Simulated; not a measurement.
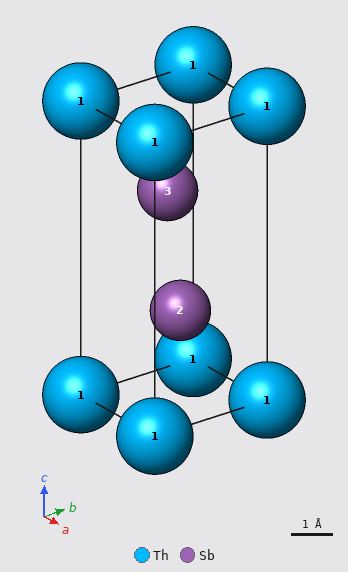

Starting structure of crystalline ThSb₂ (built on the CdI2 type) (coarse preliminary run). A spheres-only model of the cell of the calculation, seen slightly off an axis.

All numbers below come from DFT PBEsol, scalar-relativistic, plane waves, PAW.

Input file:
```yaml
crystal:
  lattice:
    - [4.6886110768, 0.0, 0.0]
    - [-2.3443055384, 4.0604563009, 0.0]
    - [0.0, 0.0, 7.5637027748]
  atoms:
    - { symbol: Th, position: [0.0, 0.0, 0.0] }
    - { symbol: Sb, position: [0.3333333333, 0.6666666667, 0.252] }
    - { symbol: Sb, position: [0.6666666667, 0.3333333333, 0.748] }
basis:
  ecutwfc: 420
  ecutrho_ratio: 4
kpoints:
  mp_grid: { grid: [6, 6, 4] }
hamiltonian:
  xc: pbesol
scf:
  occupations: { method: gaussian, width: 0.05 }
output:
  forces: true
  stress: true
  eigenvalues: true
relax:
  f_tol: 0.04
  max_steps: 40
  cell: { stress_tol: 0.4, fix: [volume] }
```

> Where does the relaxation end?

The energy falls by 0.377 eV per cell of the calculation in 3 accepted moves (4 points after the start). The largest force component goes from 0.93 to 0.02 eV/Å. Pressure: −6.25 GPa at the start and −0.68 GPa at the end. The SCF was repeated once at an unchanged geometry on a basis and grid sized afresh for the cell, which shifted the energy by less than 0.05 meV per cell of the calculation at most. The largest moves relative to the cell, 0.37 Å, are those of Sb2 and Sb3. Sb3 goes along +c. Th stays in place. The drawn cell changes at constant volume: a = b 4.689 → 4.661 Å (−0.6 %), c 7.564 → 7.652 Å (+1.2 %). Among the contacts that change: Th1–Sb2 3.311 → 3.111 Å. Bond angles that change, for instance: Sb2–Th1–Sb3 89.8° → 83.0°, Sb2–Th1–Sb2 90.2° → 97.0°, Th1–Sb2–Th1 90.2° → 97.0°. The space group stays P-3m1 (No. 164). The run took about 50 core-seconds on a shared host.

History of the run:

| step | E − E(0), meV/atom | largest force component, eV/Å | pressure, GPa | note |
| --- | --- | --- | --- | --- |
| 0 | 0.00 | 0.9262 | -6.25 |  |
| 1 | -94.53 | 0.5047 | -3.44 |  |
| 2 | -124.63 | 0.0881 | -0.09 |  |
| 3 | -125.72 | 0.0197 | -0.68 |  |
| 4 | -125.72 | 0.0198 | -0.68 | same geometry, new basis |

The structure at the end:

```
Th Sb
1.0
     4.66134    0.00000    0.00000
    -2.33067    4.03684    0.00000
     0.00000    0.00000    7.65246
Th Sb
1 2
Cartesian
  2.3307 4.0368 7.6525
  0.0000 2.6912 1.5614
  2.3307 1.3456 6.0911
```

The end point in the same view:

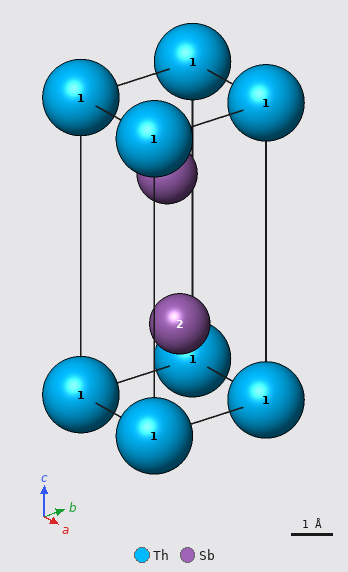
